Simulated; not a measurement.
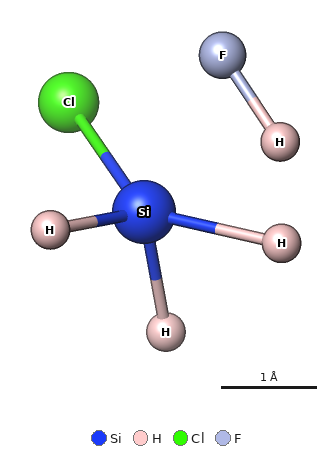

Fig. 1: The starting structure (ball-and-stick view, seen at a tilt).

**Run report: SiH$_{4}$ClF, molecular dynamics (part 1 of 5)**

System: SiH$_{4}$ClF.
Method: RKS PBE-D4/6-31G*.

It belongs to a series of runs on one base structure; here: dynamics from the highest image of the converged band.

Input file
```yaml
crystal:
  periodic: [false, false, false]
  atoms:
    - { symbol: Si, position_ang: [0.187199, 0.141447, -0.025516] }
    - { symbol: H, position_ang: [-0.431152, 0.109943, 1.536769] }
    - { symbol: Cl, position_ang: [1.981337, -0.104246, -1.086426] }
    - { symbol: H, position_ang: [-0.705885, 1.134515, -0.678846] }
    - { symbol: H, position_ang: [-0.327207, -1.259503, -0.166158] }
    - { symbol: F, position_ang: [1.145286, 1.405284, 1.145126] }
    - { symbol: H, position_ang: [0.312823, 0.878756, 1.692352] }
basis:
  gaussian: { orbitals: "6-31G*" }
hamiltonian:
  xc: pbe
  dispersion: d4
md:
  timestep: 0.5
  n_steps: 200
  ensemble: nve
  temperature: 300.0
  initial_velocities: maxwell_boltzmann
  seed: 12005
```

Machine: 1 thread of Arm Neoverse V1, 24 GiB of memory available, shared host.

Launched with:
```bash
dft run input.yaml --threads 1 --pin off --max-ram 2048MiB --backend cpu --events-out ev --progress --plain --runs-dir out
```

Output
```
Engine: dft, aarch64-unknown-linux-gnu
Functional definition: PBE
  parameter kappa = 0.804
  parameter beta = 0.06672455060314922
  exchange = pbe_x(kappa = kappa, mu = beta*pi^2/3)
  correlation = pbe_c(beta = beta)
745 factors; their error is unknown
mean field evaluation 1: about -23167.4462 eV, gradient 2.6e1 eV
mean field evaluation 2: about -23165.0154 eV, gradient 4.9e1 eV
mean field evaluation 4: about -23168.6646 eV, gradient 1.7e0 eV
mean field evaluation 8: about -23168.6735 eV, gradient 2.5e-2 eV
mean field evaluation 16: about -23168.6223 eV, gradient 3.8e-5 eV
mean field -23168.62233813 eV, -851.4311666700 hartree, gradient 3.8e-5 eV, S^2 0.000000; 0 other end points of the search recorded, 0 dependent functions left out
the calculation of the forces begins
reference -23168.62236792 eV, -851.4311677649 hartree; 22, 22 occupied and 39, 39 virtual orbitals, 745 factors
md step     0: t =     0.00 fs  T =   300.0 K  F+E_penalty+E_count = -23168.73999242 eV  E_kin = 0.193890 eV  conserved = -23168.54610242 eV  (25 SCF iters)
these checks for a lower state are left out or cut short: starts, cluster_reference, orbital_swaps, neighbouring_geometries, increment
745 factors; their error is unknown
mean field -23168.62021104 eV, -851.4310885008 hartree, gradient 1.4e-5 eV, S^2 0.000000; 0 other end points of the search recorded, 0 dependent functions left out
the calculation of the forces begins
reference -23168.62024080 eV, -851.4310895947 hartree; 22, 22 occupied and 39, 39 virtual orbitals, 745 factors
md step     1: t =     0.50 fs  T =   296.8 K  F+E_penalty+E_count = -23168.73786368 eV  E_kin = 0.191792 eV  conserved = -23168.54607218 eV  (28 SCF iters)
[... from here on the SCF iterations and repeated set-up lines of each step are left out, up to the last step ...]
md step     2: t =     1.00 fs  T =   287.4 K  F+E_penalty+E_count = -23168.73177940 eV  E_kin = 0.185766 eV  conserved = -23168.54601382 eV  (28 SCF iters)
md step     3: t =     1.50 fs  T =   273.4 K  F+E_penalty+E_count = -23168.72261994 eV  E_kin = 0.176682 eV  conserved = -23168.54593781 eV  (28 SCF iters)
md step     4: t =     2.00 fs  T =   256.4 K  F+E_penalty+E_count = -23168.71155896 eV  E_kin = 0.165705 eV  conserved = -23168.54585434 eV  (28 SCF iters)
md step     5: t =     2.50 fs  T =   238.5 K  F+E_penalty+E_count = -23168.69989861 eV  E_kin = 0.154125 eV  conserved = -23168.54577333 eV  (28 SCF iters)
md step     6: t =     3.00 fs  T =   221.6 K  F+E_penalty+E_count = -23168.68891842 eV  E_kin = 0.143217 eV  conserved = -23168.54570161 eV  (28 SCF iters)
md step     7: t =     3.50 fs  T =   207.5 K  F+E_penalty+E_count = -23168.67975619 eV  E_kin = 0.134111 eV  conserved = -23168.54564514 eV  (28 SCF iters)
md step     8: t =     4.00 fs  T =   197.6 K  F+E_penalty+E_count = -23168.67331478 eV  E_kin = 0.127707 eV  conserved = -23168.54560737 eV  (27 SCF iters)
md step     9: t =     4.50 fs  T =   192.8 K  F+E_penalty+E_count = -23168.67020063 eV  E_kin = 0.124610 eV  conserved = -23168.54559047 eV  (28 SCF iters)
md step    10: t =     5.00 fs  T =   193.6 K  F+E_penalty+E_count = -23168.67068739 eV  E_kin = 0.125092 eV  conserved = -23168.54559506 eV  (28 SCF iters)
md step    11: t =     5.50 fs  T =   199.7 K  F+E_penalty+E_count = -23168.67470549 eV  E_kin = 0.129085 eV  conserved = -23168.54562080 eV  (28 SCF iters)
md step    12: t =     6.00 fs  T =   210.7 K  F+E_penalty+E_count = -23168.68185450 eV  E_kin = 0.136190 eV  conserved = -23168.54566480 eV  (28 SCF iters)
md step    13: t =     6.50 fs  T =   225.5 K  F+E_penalty+E_count = -23168.69144524 eV  E_kin = 0.145722 eV  conserved = -23168.54572325 eV  (28 SCF iters)
md step    14: t =     7.00 fs  T =   242.6 K  F+E_penalty+E_count = -23168.70256787 eV  E_kin = 0.156778 eV  conserved = -23168.54579019 eV  (28 SCF iters)
md step    15: t =     7.50 fs  T =   260.5 K  F+E_penalty+E_count = -23168.71419153 eV  E_kin = 0.168334 eV  conserved = -23168.54585768 eV  (28 SCF iters)
md step    16: t =     8.00 fs  T =   277.5 K  F+E_penalty+E_count = -23168.72529262 eV  E_kin = 0.179376 eV  conserved = -23168.54591666 eV  (27 SCF iters)
md step    17: t =     8.50 fs  T =   292.5 K  F+E_penalty+E_count = -23168.73500198 eV  E_kin = 0.189045 eV  conserved = -23168.54595723 eV  (27 SCF iters)
md step    18: t =     9.00 fs  T =   304.5 K  F+E_penalty+E_count = -23168.74275656 eV  E_kin = 0.196785 eV  conserved = -23168.54597122 eV  (25 SCF iters)
md step    19: t =     9.50 fs  T =   313.3 K  F+E_penalty+E_count = -23168.74842620 eV  E_kin = 0.202473 eV  conserved = -23168.54595355 eV  (27 SCF iters)
md step    20: t =    10.00 fs  T =   319.5 K  F+E_penalty+E_count = -23168.75238532 eV  E_kin = 0.206481 eV  conserved = -23168.54590423 eV  (27 SCF iters)
md step    21: t =    10.50 fs  T =   324.4 K  F+E_penalty+E_count = -23168.75550014 eV  E_kin = 0.209669 eV  conserved = -23168.54583095 eV  (27 SCF iters)
md step    22: t =    11.00 fs  T =   330.0 K  F+E_penalty+E_count = -23168.75900844 eV  E_kin = 0.213261 eV  conserved = -23168.54574696 eV  (27 SCF iters)
md step    23: t =    11.50 fs  T =   338.3 K  F+E_penalty+E_count = -23168.76430298 eV  E_kin = 0.218633 eV  conserved = -23168.54566990 eV  (27 SCF iters)
md step    24: t =    12.00 fs  T =   351.3 K  F+E_penalty+E_count = -23168.77264939 eV  E_kin = 0.227031 eV  conserved = -23168.54561817 eV  (27 SCF iters)
md step    25: t =    12.50 fs  T =   370.3 K  F+E_penalty+E_count = -23168.78489955 eV  E_kin = 0.239294 eV  conserved = -23168.54560533 eV  (27 SCF iters)
md step    26: t =    13.00 fs  T =   395.6 K  F+E_penalty+E_count = -23168.80128093 eV  E_kin = 0.255645 eV  conserved = -23168.54563608 eV  (26 SCF iters)
md step    27: t =    13.50 fs  T =   426.5 K  F+E_penalty+E_count = -23168.82133094 eV  E_kin = 0.275628 eV  conserved = -23168.54570342 eV  (27 SCF iters, 3 dispersion substeps)
md step    28: t =    14.00 fs  T =   461.4 K  F+E_penalty+E_count = -23168.84401459 eV  E_kin = 0.298225 eV  conserved = -23168.54578916 eV  (26 SCF iters, 3 dispersion substeps)
md step    29: t =    14.50 fs  T =   498.4 K  F+E_penalty+E_count = -23168.86800596 eV  E_kin = 0.322135 eV  conserved = -23168.54587066 eV  (26 SCF iters, 3 dispersion substeps)
md step    30: t =    15.00 fs  T =   535.5 K  F+E_penalty+E_count = -23168.89204454 eV  E_kin = 0.346117 eV  conserved = -23168.54592782 eV  (26 SCF iters, 3 dispersion substeps)
md step    31: t =    15.50 fs  T =   571.4 K  F+E_penalty+E_count = -23168.91525223 eV  E_kin = 0.369303 eV  conserved = -23168.54594942 eV  (25 SCF iters, 3 dispersion substeps)
md step    32: t =    16.00 fs  T =   605.6 K  F+E_penalty+E_count = -23168.93731230 eV  E_kin = 0.391377 eV  conserved = -23168.54593560 eV  (26 SCF iters, 3 dispersion substeps)
md step    33: t =    16.50 fs  T =   638.4 K  F+E_penalty+E_count = -23168.95847046 eV  E_kin = 0.412574 eV  conserved = -23168.54589664 eV  (26 SCF iters, 3 dispersion substeps)
md step    34: t =    17.00 fs  T =   670.8 K  F+E_penalty+E_count = -23168.97938109 eV  E_kin = 0.433534 eV  conserved = -23168.54584746 eV  (26 SCF iters, 3 dispersion substeps)
md step    35: t =    17.50 fs  T =   704.1 K  F+E_penalty+E_count = -23169.00086846 eV  E_kin = 0.455064 eV  conserved = -23168.54580401 eV  (26 SCF iters, 3 dispersion substeps)
md step    36: t =    18.00 fs  T =   739.4 K  F+E_penalty+E_count = -23169.02367188 eV  E_kin = 0.477893 eV  conserved = -23168.54577878 eV  (26 SCF iters, 3 dispersion substeps)
md step    37: t =    18.50 fs  T =   777.4 K  F+E_penalty+E_count = -23169.04823844 eV  E_kin = 0.502458 eV  conserved = -23168.54577998 eV  (23 SCF iters, 3 dispersion substeps)
md step    38: t =    19.00 fs  T =   818.2 K  F+E_penalty+E_count = -23169.07459680 eV  E_kin = 0.528789 eV  conserved = -23168.54580796 eV  (26 SCF iters, 3 dispersion substeps)
md step    39: t =    19.50 fs  T =   861.0 K  F+E_penalty+E_count = -23169.10234476 eV  E_kin = 0.556489 eV  conserved = -23168.54585568 eV  (27 SCF iters, 3 dispersion substeps)
md step    40: t =    20.00 fs  T =   904.9 K  F+E_penalty+E_count = -23169.13075990 eV  E_kin = 0.584851 eV  conserved = -23168.54590852 eV  (26 SCF iters, 3 dispersion substeps)
md step    41: t =    20.50 fs  T =   948.6 K  F+E_penalty+E_count = -23169.15902830 eV  E_kin = 0.613081 eV  conserved = -23168.54594733 eV  (26 SCF iters, 3 dispersion substeps)
md step    42: t =    21.00 fs  T =   991.2 K  F+E_penalty+E_count = -23169.18653759 eV  E_kin = 0.640582 eV  conserved = -23168.54595574 eV  (27 SCF iters, 3 dispersion substeps)
md step    43: t =    21.50 fs  T =  1032.3 K  F+E_penalty+E_count = -23169.21311919 eV  E_kin = 0.667188 eV  conserved = -23168.54593166 eV  (27 SCF iters, 3 dispersion substeps)
md step    44: t =    22.00 fs  T =  1072.6 K  F+E_penalty+E_count = -23169.23908325 eV  E_kin = 0.693191 eV  conserved = -23168.54589214 eV  (27 SCF iters, 3 dispersion substeps)
md step    45: t =    22.50 fs  T =  1112.6 K  F+E_penalty+E_count = -23169.26495823 eV  E_kin = 0.719089 eV  conserved = -23168.54586910 eV  (27 SCF iters, 3 dispersion substeps)
md step    46: t =    23.00 fs  T =  1152.9 K  F+E_penalty+E_count = -23169.29101512 eV  E_kin = 0.745123 eV  conserved = -23168.54589171 eV  (27 SCF iters, 3 dispersion substeps)
md step    47: t =    23.50 fs  T =  1192.8 K  F+E_penalty+E_count = -23169.31685256 eV  E_kin = 0.770889 eV  conserved = -23168.54596384 eV  (26 SCF iters, 3 dispersion substeps)
md step    48: t =    24.00 fs  T =  1230.5 K  F+E_penalty+E_count = -23169.34135729 eV  E_kin = 0.795300 eV  conserved = -23168.54605758 eV  (27 SCF iters, 3 dispersion substeps)
md step    49: t =    24.50 fs  T =  1264.1 K  F+E_penalty+E_count = -23169.36312961 eV  E_kin = 0.817001 eV  conserved = -23168.54612830 eV  (28 SCF iters, 3 dispersion substeps)
md step    50: t =    25.00 fs  T =  1292.0 K  F+E_penalty+E_count = -23169.38114730 eV  E_kin = 0.835006 eV  conserved = -23168.54614143 eV  (28 SCF iters, 3 dispersion substeps)
md step    51: t =    25.50 fs  T =  1313.9 K  F+E_penalty+E_count = -23169.39528263 eV  E_kin = 0.849193 eV  conserved = -23168.54608993 eV  (26 SCF iters, 3 dispersion substeps)
md step    52: t =    26.00 fs  T =  1331.3 K  F+E_penalty+E_count = -23169.40640385 eV  E_kin = 0.860408 eV  conserved = -23168.54599570 eV  (26 SCF iters, 3 dispersion substeps)
md step    53: t =    26.50 fs  T =  1346.3 K  F+E_penalty+E_count = -23169.41603627 eV  E_kin = 0.870140 eV  conserved = -23168.54589675 eV  (27 SCF iters, 3 dispersion substeps)
md step    54: t =    27.00 fs  T =  1361.5 K  F+E_penalty+E_count = -23169.42576453 eV  E_kin = 0.879932 eV  conserved = -23168.54583223 eV  (26 SCF iters, 3 dispersion substeps)
md step    55: t =    27.50 fs  T =  1378.3 K  F+E_penalty+E_count = -23169.43662249 eV  E_kin = 0.890795 eV  conserved = -23168.54582760 eV  (24 SCF iters, 3 dispersion substeps)
md step    56: t =    28.00 fs  T =  1396.9 K  F+E_penalty+E_count = -23169.44869378 eV  E_kin = 0.902808 eV  conserved = -23168.54588607 eV  (27 SCF iters, 3 dispersion substeps)
md step    57: t =    28.50 fs  T =  1415.9 K  F+E_penalty+E_count = -23169.46105854 eV  E_kin = 0.915071 eV  conserved = -23168.54598720 eV  (27 SCF iters, 3 dispersion substeps)
md step    58: t =    29.00 fs  T =  1432.8 K  F+E_penalty+E_count = -23169.47211556 eV  E_kin = 0.926024 eV  conserved = -23168.54609147 eV  (27 SCF iters, 3 dispersion substeps)
md step    59: t =    29.50 fs  T =  1445.2 K  F+E_penalty+E_count = -23169.48019600 eV  E_kin = 0.934043 eV  conserved = -23168.54615348 eV  (27 SCF iters, 3 dispersion substeps)
md step    60: t =    30.00 fs  T =  1451.5 K  F+E_penalty+E_count = -23169.48426113 eV  E_kin = 0.938119 eV  conserved = -23168.54614171 eV  (26 SCF iters, 3 dispersion substeps)
md step    61: t =    30.50 fs  T =  1451.9 K  F+E_penalty+E_count = -23169.48438917 eV  E_kin = 0.938333 eV  conserved = -23168.54605602 eV  (26 SCF iters, 3 dispersion substeps)
md step    62: t =    31.00 fs  T =  1448.0 K  F+E_penalty+E_count = -23169.48178398 eV  E_kin = 0.935851 eV  conserved = -23168.54593334 eV  (28 SCF iters, 3 dispersion substeps)
md step    63: t =    31.50 fs  T =  1442.7 K  F+E_penalty+E_count = -23169.47823228 eV  E_kin = 0.932401 eV  conserved = -23168.54583156 eV  (28 SCF iters, 3 dispersion substeps)
md step    64: t =    32.00 fs  T =  1438.1 K  F+E_penalty+E_count = -23169.47525922 eV  E_kin = 0.929464 eV  conserved = -23168.54579498 eV  (24 SCF iters, 3 dispersion substeps)
md step    65: t =    32.50 fs  T =  1435.3 K  F+E_penalty+E_count = -23169.47347345 eV  E_kin = 0.927645 eV  conserved = -23168.54582853 eV  (26 SCF iters, 3 dispersion substeps)
md step    66: t =    33.00 fs  T =  1433.7 K  F+E_penalty+E_count = -23169.47249099 eV  E_kin = 0.926594 eV  conserved = -23168.54589716 eV  (26 SCF iters, 3 dispersion substeps)
md step    67: t =    33.50 fs  T =  1432.0 K  F+E_penalty+E_count = -23169.47144161 eV  E_kin = 0.925490 eV  conserved = -23168.54595203 eV  (26 SCF iters, 3 dispersion substeps)
md step    68: t =    34.00 fs  T =  1429.2 K  F+E_penalty+E_count = -23169.46968184 eV  E_kin = 0.923721 eV  conserved = -23168.54596085 eV  (26 SCF iters, 3 dispersion substeps)
md step    69: t =    34.50 fs  T =  1425.6 K  F+E_penalty+E_count = -23169.46727390 eV  E_kin = 0.921354 eV  conserved = -23168.54591993 eV  (26 SCF iters, 3 dispersion substeps)
md step    70: t =    35.00 fs  T =  1422.2 K  F+E_penalty+E_count = -23169.46502553 eV  E_kin = 0.919175 eV  conserved = -23168.54585028 eV  (26 SCF iters, 3 dispersion substeps)
md step    71: t =    35.50 fs  T =  1421.0 K  F+E_penalty+E_count = -23169.46415363 eV  E_kin = 0.918371 eV  conserved = -23168.54578295 eV  (25 SCF iters, 3 dispersion substeps)
md step    72: t =    36.00 fs  T =  1423.6 K  F+E_penalty+E_count = -23169.46578675 eV  E_kin = 0.920041 eV  conserved = -23168.54574608 eV  (26 SCF iters, 3 dispersion substeps)
md step    73: t =    36.50 fs  T =  1430.9 K  F+E_penalty+E_count = -23169.47051685 eV  E_kin = 0.924761 eV  conserved = -23168.54575572 eV  (26 SCF iters, 3 dispersion substeps)
md step    74: t =    37.00 fs  T =  1442.6 K  F+E_penalty+E_count = -23169.47814662 eV  E_kin = 0.932335 eV  conserved = -23168.54581145 eV  (24 SCF iters, 3 dispersion substeps)
md step    75: t =    37.50 fs  T =  1457.2 K  F+E_penalty+E_count = -23169.48770391 eV  E_kin = 0.941809 eV  conserved = -23168.54589511 eV  (25 SCF iters, 3 dispersion substeps)
md step    76: t =    38.00 fs  T =  1472.6 K  F+E_penalty+E_count = -23169.49773207 eV  E_kin = 0.951755 eV  conserved = -23168.54597658 eV  (25 SCF iters, 3 dispersion substeps)
md step    77: t =    38.50 fs  T =  1486.5 K  F+E_penalty+E_count = -23169.50677968 eV  E_kin = 0.960757 eV  conserved = -23168.54602270 eV  (25 SCF iters, 3 dispersion substeps)
md step    78: t =    39.00 fs  T =  1497.6 K  F+E_penalty+E_count = -23169.51392951 eV  E_kin = 0.967917 eV  conserved = -23168.54601301 eV  (25 SCF iters, 3 dispersion substeps)
md step    79: t =    39.50 fs  T =  1505.8 K  F+E_penalty+E_count = -23169.51912798 eV  E_kin = 0.973175 eV  conserved = -23168.54595332 eV  (25 SCF iters, 3 dispersion substeps)
md step    80: t =    40.00 fs  T =  1512.0 K  F+E_penalty+E_count = -23169.52311358 eV  E_kin = 0.977236 eV  conserved = -23168.54587724 eV  (25 SCF iters, 3 dispersion substeps)
md step    81: t =    40.50 fs  T =  1518.0 K  F+E_penalty+E_count = -23169.52693786 eV  E_kin = 0.981111 eV  conserved = -23168.54582640 eV  (24 SCF iters, 3 dispersion substeps)
md step    82: t =    41.00 fs  T =  1524.9 K  F+E_penalty+E_count = -23169.53135813 eV  E_kin = 0.985534 eV  conserved = -23168.54582415 eV  (25 SCF iters, 3 dispersion substeps)
md step    83: t =    41.50 fs  T =  1532.8 K  F+E_penalty+E_count = -23169.53649636 eV  E_kin = 0.990636 eV  conserved = -23168.54586066 eV  (25 SCF iters, 3 dispersion substeps)
md step    84: t =    42.00 fs  T =  1541.2 K  F+E_penalty+E_count = -23169.54197215 eV  E_kin = 0.996068 eV  conserved = -23168.54590440 eV  (25 SCF iters, 3 dispersion substeps)
md step    85: t =    42.50 fs  T =  1549.5 K  F+E_penalty+E_count = -23169.54734908 eV  E_kin = 1.001422 eV  conserved = -23168.54592706 eV  (27 SCF iters, 3 dispersion substeps)
md step    86: t =    43.00 fs  T =  1557.5 K  F+E_penalty+E_count = -23169.55253288 eV  E_kin = 1.006612 eV  conserved = -23168.54592056 eV  (27 SCF iters, 3 dispersion substeps)
md step    87: t =    43.50 fs  T =  1565.8 K  F+E_penalty+E_count = -23169.55786933 eV  E_kin = 1.011973 eV  conserved = -23168.54589671 eV  (24 SCF iters, 3 dispersion substeps)
md step    88: t =    44.00 fs  T =  1575.2 K  F+E_penalty+E_count = -23169.56394726 eV  E_kin = 1.018073 eV  conserved = -23168.54587451 eV  (24 SCF iters, 3 dispersion substeps)
md step    89: t =    44.50 fs  T =  1586.6 K  F+E_penalty+E_count = -23169.57128237 eV  E_kin = 1.025413 eV  conserved = -23168.54586895 eV  (26 SCF iters, 3 dispersion substeps)
md step    90: t =    45.00 fs  T =  1600.1 K  F+E_penalty+E_count = -23169.58005422 eV  E_kin = 1.034167 eV  conserved = -23168.54588768 eV  (25 SCF iters, 3 dispersion substeps)
md step    91: t =    45.50 fs  T =  1615.4 K  F+E_penalty+E_count = -23169.58997488 eV  E_kin = 1.044046 eV  conserved = -23168.54592905 eV  (27 SCF iters, 3 dispersion substeps)
md step    92: t =    46.00 fs  T =  1631.3 K  F+E_penalty+E_count = -23169.60030792 eV  E_kin = 1.054324 eV  conserved = -23168.54598416 eV  (27 SCF iters, 3 dispersion substeps)
md step    93: t =    46.50 fs  T =  1646.3 K  F+E_penalty+E_count = -23169.61002395 eV  E_kin = 1.063988 eV  conserved = -23168.54603582 eV  (23 SCF iters, 3 dispersion substeps)
md step    94: t =    47.00 fs  T =  1658.7 K  F+E_penalty+E_count = -23169.61808721 eV  E_kin = 1.072024 eV  conserved = -23168.54606277 eV  (26 SCF iters, 3 dispersion substeps)
md step    95: t =    47.50 fs  T =  1667.6 K  F+E_penalty+E_count = -23169.62381565 eV  E_kin = 1.077769 eV  conserved = -23168.54604695 eV  (27 SCF iters, 3 dispersion substeps)
md step    96: t =    48.00 fs  T =  1672.9 K  F+E_penalty+E_count = -23169.62718291 eV  E_kin = 1.081197 eV  conserved = -23168.54598568 eV  (27 SCF iters, 3 dispersion substeps)
md step    97: t =    48.50 fs  T =  1675.6 K  F+E_penalty+E_count = -23169.62887000 eV  E_kin = 1.082967 eV  conserved = -23168.54590263 eV  (27 SCF iters, 3 dispersion substeps)
md step    98: t =    49.00 fs  T =  1677.4 K  F+E_penalty+E_count = -23169.62993834 eV  E_kin = 1.084100 eV  conserved = -23168.54583814 eV  (25 SCF iters, 3 dispersion substeps)
md step    99: t =    49.50 fs  T =  1679.4 K  F+E_penalty+E_count = -23169.63124888 eV  E_kin = 1.085423 eV  conserved = -23168.54582603 eV  (26 SCF iters, 3 dispersion substeps)
md step   100: t =    50.00 fs  T =  1682.1 K  F+E_penalty+E_count = -23169.63297973 eV  E_kin = 1.087111 eV  conserved = -23168.54586828 eV  (26 SCF iters, 3 dispersion substeps)
md step   101: t =    50.50 fs  T =  1684.5 K  F+E_penalty+E_count = -23169.63459732 eV  E_kin = 1.088664 eV  conserved = -23168.54593361 eV  (25 SCF iters, 3 dispersion substeps)
md step   102: t =    51.00 fs  T =  1685.5 K  F+E_penalty+E_count = -23169.63531131 eV  E_kin = 1.089333 eV  conserved = -23168.54597836 eV  (26 SCF iters, 3 dispersion substeps)
md step   103: t =    51.50 fs  T =  1684.5 K  F+E_penalty+E_count = -23169.63469468 eV  E_kin = 1.088719 eV  conserved = -23168.54597599 eV  (25 SCF iters, 3 dispersion substeps)
md step   104: t =    52.00 fs  T =  1682.1 K  F+E_penalty+E_count = -23169.63305641 eV  E_kin = 1.087127 eV  conserved = -23168.54592942 eV  (25 SCF iters, 3 dispersion substeps)
md step   105: t =    52.50 fs  T =  1679.6 K  F+E_penalty+E_count = -23169.63137650 eV  E_kin = 1.085513 eV  conserved = -23168.54586346 eV  (26 SCF iters, 3 dispersion substeps)
md step   106: t =    53.00 fs  T =  1678.9 K  F+E_penalty+E_count = -23169.63089646 eV  E_kin = 1.085086 eV  conserved = -23168.54581060 eV  (26 SCF iters, 3 dispersion substeps)
md step   107: t =    53.50 fs  T =  1681.6 K  F+E_penalty+E_count = -23169.63259765 eV  E_kin = 1.086802 eV  conserved = -23168.54579574 eV  (25 SCF iters, 3 dispersion substeps)
md step   108: t =    54.00 fs  T =  1688.0 K  F+E_penalty+E_count = -23169.63679642 eV  E_kin = 1.090969 eV  conserved = -23168.54582777 eV  (25 SCF iters, 3 dispersion substeps)
```

Time and hardware: the PBE-D4/6-31G* dynamics run behind this (7 atoms in its input) took 5.1 min (wall time) on one thread of Arm Neoverse V1. The machine was shared, so the time is rough. The program was a development build.
